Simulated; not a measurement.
# Quasiparticle gap of CsH (rocksalt (001) film, 5 layers), part 2 of 2

How far does one-shot GW move the LDA gap of CsH (rocksalt (001) film, 5 layers)?

LDA, then G0W0 on it, plane waves, PAW. Known limits of the many-body steps: not at the basis limit; coarse mesh for a sheet; no spin-orbit coupling.

So far. Step 3 (The LDA band structure): The gap is direct, at (0.500, 0.000, 0.000).

## (4) The quasiparticle correction

Now the one-shot GW correction: screening in the RPA, then the self-energy of the levels asked for.

This step: G0W0 on LDA, plane waves, PAW.

input.yaml

```yaml
crystal:
  lattice:
    - [4.5085128368, 0.0, 0.0]
    - [0.0, 4.5085128368, 0.0]
    - [0.0, 0.0, 47.4]
  atoms:
    - { symbol: Cs, position: [0.0, 0.0, 0.3722986079] }
    - { symbol: H, position: [0.5, 0.5, 0.3735148479] }
    - { symbol: Cs, position: [0.5, 0.5, 0.4362516392] }
    - { symbol: H, position: [0.0, 0.0, 0.4354455591] }
    - { symbol: Cs, position: [0.0, 0.0, 0.5] }
    - { symbol: H, position: [0.5, 0.5, 0.5] }
    - { symbol: Cs, position: [0.5, 0.5, 0.5637483608] }
    - { symbol: H, position: [0.0, 0.0, 0.5645544409] }
    - { symbol: Cs, position: [0.0, 0.0, 0.6277013921] }
    - { symbol: H, position: [0.5, 0.5, 0.6264851521] }
  periodic: [true, true, false]
kpoints:
  mp_grid: { grid: [4, 4, 1] }
hamiltonian:
  xc: lda
scf:
  occupations: { method: fixed }
  convergence: { dr2_threshold: 1.0e-10 }
gw:
  n_empty_bands: 660
  ecut_chi: 45.0
  qp_bands: [v3, c3]
  qp_kpoints: band_edges
  screening: { model: contour_deformation }
```

Run with:

```
$ dft run input.yaml --threads 4 --pin off --max-ram 17510MiB --backend cpu --events-out ev --progress --plain --runs-dir out
```

Numbers of over 12 decimals in the logs are rounded to 6 here.

Output:

```text
[...]
Crystal: 10 atoms, lattice volume = 963.485 Å³
Basis set: ecut = 420 eV, 18927 PW (Γ)
Bands: 35, of which v1, the nominal top of the filled ones, is band 25 counted from 1 (24 counted from 0)
Symmetry: 16 space group operations
[...]
k-points: 6 of 16
[...]
SCF iter   1: F=—  HF=-27604.185665 eV  |F-HF|=—  |Δ(HF+E_count)|=         —  Δρ=4.39e-3  dr2=2.08e-1  ethr=1.77e-3  ⟨swp⟩=7.7  Hψ=1037  notcnv=0  defer=46
[...]
SCF iter  10: F=-27604.119534 eV  HF=-27604.119534 eV  |F-HF|=2.55e-11  |Δ(HF+E_count)|=  2.69e-10  Δρ=5.17e-8  dr2=4.72e-11  ethr=1.00e-12  ⟨swp⟩=56.5  Hψ=2410  notcnv=0
SCF 1 converged in 10 iterations: F = -27604.119534 eV  dr2 = 4.72e-11
[...]
G₀W₀ screening: q 1/6
[... further progress lines ...]
SCF converged after 10 iterations
Free energy (F): -27604.119534 eV
[...]
Internal energy: -27604.119534 eV  (E = F + TS)
E sigma→0 (E₀):  -27604.119534 eV
Fermi energy:    -3.314176 eV
[...]
--- Band table (eV; the first three rows and the last of 6) ---
  k-point 0: bands = [... 21 lower, -4.7755, -4.6592, -4.4150, -4.3952, -0.7325 (-0.7339°), -0.7321 (-0.7334°), -0.6258 (-0.6258°), -0.2606 (-0.2606°), ... 6 higher]
  k-point 1: bands = [... 21 lower, -4.2561, -4.2539, -3.9756, -3.9157, -0.6931 (-0.6932°), -0.6284 (-0.6285°), -0.4671 (-0.4671°), -0.1975 (-0.1983°), ... 6 higher]
  k-point 2: bands = [... 21 lower, -3.8719, -3.6040, -3.4789, -3.3142, -1.3572, -1.3277, -0.8770, -0.8331, ... 6 higher]
  k-point 5: bands = [... 21 lower, -4.6163, -4.3291, -4.2161, -4.0591, -0.4288, -0.4288, -0.0096, -0.0096, ... 6 higher]
  ° read free of the cell's end (the report's vacuum.weakly_bound_levels)
--- G₀W₀: contour deformation, 6 samples at zero and on the imaginary axis and 1 off it, 16 q-points, 660 empty bands' worth ---
  eigenvalues of the whole cell's RPA ε∞ on this k-mesh (on a slab, of 1 + 4πα/V) = 1.2251, 1.7321, 1.7321; static W/v taken at q = 0 is 0.659031
  gw.qp_kpoints: band_edges: 6 of 6 stored k-points solved, in 2 passes; an edge of the gap read off the rows below is read off those points alone
    ik  band        ε_KS         Σx   Σc(E_QP)       V_xc       Z   E_QP_lin       E_QP  E_QP is
     0    23     -4.6592   -13.0588     2.4138    -9.5194  0.7215    -5.8567    -5.7848  root
     0    24     -4.4150   -13.0172     2.2882    -9.5831  0.7235    -5.6364    -5.5609  root
     0    25     -4.3952   -12.9522     2.1830    -9.6458  0.7259    -5.5923    -5.5185  root
     0    26     -0.7325    -1.2505    -1.3827    -3.1761  0.8747    -0.1829    -0.1896  root
     0    27     -0.7321    -1.2604    -1.3805    -3.1854  0.8742    -0.1808    -0.1876  root
     0    28     -0.6258    -3.3489    -3.3035    -7.8102  0.8071     0.5785     0.5320  root
     1    23     -4.2539   -13.3801     2.2655    -9.9954  0.7339    -5.4312    -5.3730  root
     1    24     -3.9756   -13.2726     2.1404    -9.9883  0.7351    -5.1820    -5.1195  root
     1    25     -3.9157   -13.1966     2.0202   -10.0594  0.7393    -5.0902    -5.0326  root
     1    26     -0.6931    -2.8245    -2.4320    -6.2008  0.8330     0.2771     0.2512  root
     1    27     -0.6284    -2.7395    -2.2190    -5.8434  0.8359     0.2786     0.2566  root
     1    28     -0.4671    -3.8032    -3.1506    -8.0639  0.8083     0.6856     0.6430  root
     2    23     -3.6040   -14.0385     2.0578   -10.8932  0.7528    -4.7326    -4.6915  root
     2    24     -3.4789   -13.6487     2.0531   -10.4374  0.7407    -4.6968    -4.6372  root
     2    25     -3.3142   -13.8836     2.0411   -10.7113  0.7467    -4.4951    -4.4454  root
     2    26     -1.3572    -3.7014    -3.0195    -7.8054  0.8177    -0.2392    -0.2727  root
     2    27     -1.3277    -3.6924    -2.9881    -7.7503  0.8175    -0.2256    -0.2579  root
     2    28     -0.8770    -3.6242    -2.9830    -7.7146  0.8151     0.2708     0.2304  root
     3    23     -4.0844   -13.5515     2.1066   -10.3325  0.7423    -5.2500    -5.1967  root
     3    24     -3.8849   -13.4141     2.1761   -10.0777  0.7339    -5.1099    -5.0452  root
     3    25     -3.7727   -13.4927     2.1006   -10.2530  0.7390    -4.9696    -4.9117  root
     3    26     -0.4146    -2.9141    -2.5622    -6.4648  0.8300     0.6035     0.5739  root
     3    27     -0.3665    -3.1284    -2.6165    -6.7448  0.8264     0.6636     0.6334  root
     3    28     -0.1193    -2.9239    -2.5575    -6.4750  0.8270     0.9074     0.8744  root
     4    23     -3.9936   -13.6191     2.1431   -10.3645  0.7450    -5.1533    -5.1051  root
     4    24     -3.8715   -13.2220     2.1676    -9.8844  0.7298    -5.1121    -5.0414  root
     4    25     -3.7160   -13.4454     2.1199   -10.1812  0.7377    -4.9187    -4.8603  root
     4    26     -0.5722    -3.9977    -3.1640    -8.3049  0.8097     0.6155     0.5710  root
     4    27     -0.5336    -3.9296    -3.1202    -8.1767  0.8106     0.6362     0.5933  root
     4    28     -0.2566    -3.8716    -3.2165    -8.2663  0.8056     0.9738     0.9216  root
     5    23     -4.3291   -13.3845     2.2666    -9.9861  0.7361    -5.5175    -5.4609  root
     5    24     -4.2161   -12.9404     2.3157    -9.4511  0.7173    -5.4750    -5.3897  root
     5    25     -4.0591   -13.2084     2.2476    -9.8067  0.7274    -5.2829    -5.2132  root
     5    26     -0.4288    -3.5821    -3.3009    -8.0702  0.8066     0.8082     0.7584  root
     5    27     -0.4288    -3.5821    -3.3009    -8.0702  0.8066     0.8082     0.7584  root
     5    28     -0.0096    -3.7688    -3.2425    -8.2296  0.8027     1.2710     1.2086  root
```

Wall time 7.2 min (4 threads of Arm Neoverse V2, shared host); peak memory 8.9 GiB; 27 min of CPU time.

This step gave:

* bands summed: 685
* plane waves in the screening matrix: 703
* q-points in the mesh: 16
* G0W0 gap on the mesh: 4.173 eV
* k of the valence top: 0, -0.5, 0
* k of the conduction bottom: 0, -0.5, 0
* starting gap on the mesh: 1.957 eV
* Z at the valence top: 0.7467
* Z at the conduction bottom: 0.8177
* least direct G0W0 gap on the computed points: 4.173 eV

The gap on the mesh goes from 1.96 eV to 4.17 eV, a correction of +2.22 eV. Between the two edge states, bare exchange in place of the xc potential would open the gap by 7.28 eV, and correlation takes back 5.06 eV.

Limits: finite bands, cutoff and mesh; coarse mesh for a sheet; no spin-orbit coupling. v1 is the top filled band, c1 the lowest empty one. The levels before and after the correction (eV, zero at the valence-band top of each column):

|  | conduction bottom | valence top |
| --- | --- | --- |
| Kohn-Sham | 1.96 | 0.00 |
| G0W0 | 4.17 | 0.00 |

|  | level | occupation | energy (eV) |
| --- | --- | --- | --- |
| Kohn-Sham | (0 -0.5 0) v3 | 2 | -0.290 |
| Kohn-Sham | (0 -0.5 0) v2 | 2 | -0.165 |
| Kohn-Sham | (0 -0.5 0) v1 | 2 | 0.000 |
| Kohn-Sham | (0 -0.5 0) c1 | 0 | 1.957 |
| Kohn-Sham | (0 -0.5 0) c2 | 0 | 1.986 |
| Kohn-Sham | (0 -0.5 0) c3 | 0 | 2.437 |
| G0W0 | (0 -0.5 0) v3 | 2 | -0.246 |
| G0W0 | (0 -0.5 0) v2 | 2 | -0.192 |
| G0W0 | (0 -0.5 0) v1 | 2 | 0.000 |
| G0W0 | (0 -0.5 0) c1 | 0 | 4.173 |
| G0W0 | (0 -0.5 0) c2 | 0 | 4.187 |
| G0W0 | (0 -0.5 0) c3 | 0 | 4.676 |

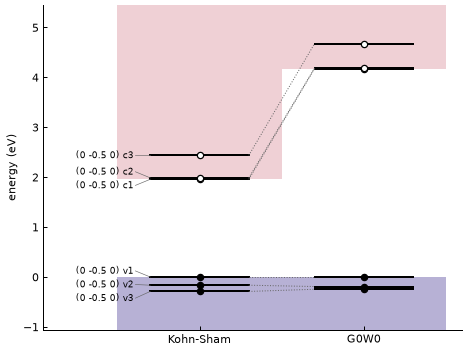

Levels before and after the correction. Shaded: valence and conduction bands. Filled marks are occupied levels, open marks empty ones.

The parts of the quasiparticle energy at the two band edges (eV; QP = start + Σx + Σc − Vxc):

| run | edge | start | Σx | Σc | Vxc | Z | QP |
| --- | --- | --- | --- | --- | --- | --- | --- |
| G0W0 | valence top | -3.31 | -13.88 | 2.04 | -10.71 | 0.75 | -4.45 |
| G0W0 | conduction bottom | -1.36 | -3.70 | -3.02 | -7.81 | 0.82 | -0.27 |

## (5) Spin-orbit coupling

The many-body steps leave out spin-orbit coupling, so its effect is taken from a two-component run, with twice the bands.

This step: DFT, LDA with spin-orbit coupling, plane waves, PAW.

input.yaml, the sections that differ from step 4:

```yaml
kpoints:
  mp_grid: { grid: [4, 4, 1] }
  band_path:
    path: [[0.0, 0.0, 0.0], [0.5, 0.0, 0.0], [0.5, 0.5, 0.0], [0.0, 0.5, 0.0]]
    npoints: 1
scf:
  occupations: { method: fixed }
  n_extra_bands: 14
magnetization:
  noncollinear: true
  spin_orbit: true
output:
  eigenvalues: true
  forces: true
  stress: true
  write_density: true
  write_potential: true
  elf: true
  volumetric_format: npy
# crystal, hamiltonian: as in step 4
# gw: removed
```

Output:

```text
[...]
non-collinear run that drives no moment, with spin-orbit: no starting moment large enough to seed its density (crystal.atoms[].spin), no starting occupations that ask for one, no magnetisation constraint and no magnetic field, so the semilocal B_xc is pinned to zero
Crystal: 10 atoms, lattice volume = 963.485 Å³
Basis set: ecut = 420 eV, 18927 PW (Γ)
Bands: 64, of which v1, the nominal top of the filled ones, is band 50 counted from 1 (49 counted from 0)
Symmetry: 16 space group operations + 16 with time reversal
[...]
k-points: 6 of 16
Projection manifold: j_resolved (fully-relativistic pseudo-atomic orbitals)
[...]
SCF iter   1: F=—  HF=-27628.885956 eV  |F-HF|=—  |Δ(HF+E_count)|=         —  Δρ=2.43e-2  dr2=1.10e1  dr2_m=0.00e0 (ungated)  ethr=3.10e-3  |M|=0.00e0 ∫|m|=0.00e0 μB  |m|>n=0.0e0 m-floor=0.0e0 τ_xc=0.0e0  β_m=0.30  ⟨swp⟩=10.7  Hψ=1047  notcnv=0  defer=58
[...]
spin=Noncollinear: Resta preconditioning applied to the charge; magnetization (m_x, m_y, m_z) channels mix plain (no charge-response kernel on spin).
SCF iter   2: F=—  HF=-27625.850292 eV  |F-HF|=—  |Δ(HF+E_count)|=    3.04e0  Δρ=1.24e-2  dr2=3.41e0  dr2_m=0.00e0 (ungated)  ethr=3.10e-3  |M|=0.00e0 ∫|m|=0.00e0 μB  |m|>n=0.0e0 m-floor=0.0e0 τ_xc=0.0e0  β_m=0.48  ⟨swp⟩=4.0  Hψ=376  notcnv=0  defer=60
[...]
site 9: m = (+0.0000, +0.0000, +0.0000) μB, |m| = 0.0000 μB  (R = 1.23 Å)
Free energy (F): -27624.633059 eV
[...]
Internal energy: -27624.633059 eV  (E = F + TS)
E sigma→0 (E₀):  -27624.633059 eV
Fermi energy:    -3.314836 eV
[...]
--- Forces (eV/Å), atoms counted from 1 ---
  atom   1  Cs     0.00000000     0.00000000    -0.00103594
  atom   2  H      0.00000000     0.00000000    -0.00153522
  atom   3  Cs     0.00000000     0.00000000    -0.00048513
  atom   4  H      0.00000000     0.00000000    -0.00133369
  atom   5  Cs    -0.00000000     0.00000000     0.00000000
  atom   6  H      0.00000000     0.00000000     0.00000000
  atom   7  Cs     0.00000000     0.00000000     0.00048513
  atom   8  H      0.00000000     0.00000000     0.00133369
  atom   9  Cs     0.00000000     0.00000000     0.00103594
  atom  10  H      0.00000000     0.00000000     0.00153522
  max |Σ_I F_I| component: 3.45e-31 eV/Å
--- 2D stress c σ (N/m, compression-positive) ---
       -2.234770       0.000000       0.000000
        0.000000      -2.234770       0.000000
        0.000000       0.000000       0.000000
  P = ½ c Tr σ = -2.2348 N/m
--- Band table (eV; the first three rows and the last of 6) ---
  k-point 0: bands = [... 46 lower, -4.4161, -4.4161, -4.3951, -4.3951, -0.7353 (-0.7366°), -0.7353 (-0.7366°), -0.7348 (-0.7361°), -0.7348 (-0.7361°), ... 10 higher]
  k-point 1: bands = [... 46 lower, -3.9768, -3.9768, -3.9156, -3.9156, -0.6963 (-0.6964°), -0.6963 (-0.6964°), -0.6290 (-0.6292°), -0.6290 (-0.6292°), ... 10 higher]
  k-point 2: bands = [... 46 lower, -3.4803, -3.4803, -3.3148, -3.3148, -1.3573, -1.3573, -1.3279, -1.3279, ... 10 higher]
  k-point 5: bands = [... 46 lower, -4.2188, -4.2188, -4.0620, -4.0620, -0.4342, -0.4342, -0.4267, -0.4267, ... 10 higher]
  ° read free of the cell's end (the report's vacuum.weakly_bound_levels)
[key lines of the parts left out:]
SCF converged after 8 iterations
Magnetization: |M| = 0.0000 μB,  M = (+0.0000, +0.0000, +0.0000) μB
```

Run time: 66 s. Hardware: 4 threads; peak memory 3.6 GiB.

Numbers from this step:

```
gap                             : 1.958 eV
valence top at                  : X
conduction bottom at            : X
least direct gap                : 1.958 eV
cell height                     : 47.40 Å
thickness between outer atoms   : 12.11 Å
ionisation potential (top face) : 3.315 eV
electron affinity (top face)    : 1.357 eV
```

The gap is that of LDA.

With spin-orbit coupling the LDA gap goes from 1.957 eV to 1.958 eV, a change of +0.001 eV, read at the same corners and edge points and on the mesh. Added to the G0W0 gap, 4.173 eV, it gives 4.173 eV.

## (6) Summary of results

| Property | Result |
| --- | --- |
| LDA gap | 1.96 eV, direct |
| G0W0 gap on the mesh | 4.17 eV, from k = (0.000, -0.500, 0.000) to k = (0.000, -0.500, 0.000) |
| with the spin-orbit change | 4.17 eV |
| GW settings | 4×4×1 mesh, 660 empty bands, screening to 45 eV |
| known limits | not at the basis limit; coarse mesh for a sheet |

In words: G0W0 changes the gap by +2.22 eV, from 1.96 eV to 4.17 eV on the mesh: the valence edge shifts by −1.13 eV and the conduction edge by +1.08 eV on the run's own scale; in a sheet such absolute shifts are far from their band limit. Z is 0.75 and 0.82 at the edges, as usual for well-defined quasiparticles. The GW step took 7.2 min, about 26 times the 17 s of the LDA step. The run is at finite bands, cutoff and mesh; with a second rung (298 bands and 25 eV gave 4.11 eV, 685 bands and 45 eV 4.17 eV), a line in one over the bands estimates the limit at 4.22 eV on this mesh. In a film the band edges may be surface states, so its gap need not approach the bulk's. At these cutoffs the gaps of films stand short of the band limit, often by tenths of an eV, while the trend with thickness is less touched. The mesh in the plane is coarse for a sheet; gap and any exciton binding can still move on denser ones.

[Paths, hosts, dates, memory and timing lines, banners, echoed tables and standing remarks are left out of the program output.]

[Logs are printed without paths, hosts, clocks, repeated set-up lines and the standing remarks that a program may print on its own settings, such as how far it seeks lower states.]

[Runs of the session that timed out or met a known fault of the program may be left out.]

[Cells called generated may have been cut or substituted from an entry of the Crystallography Open Database or the Materials Project.]

[Hosts, paths, dates, database ids (printed as entryN), source tags and the programs' standing remarks are cut or masked in the printed files.]
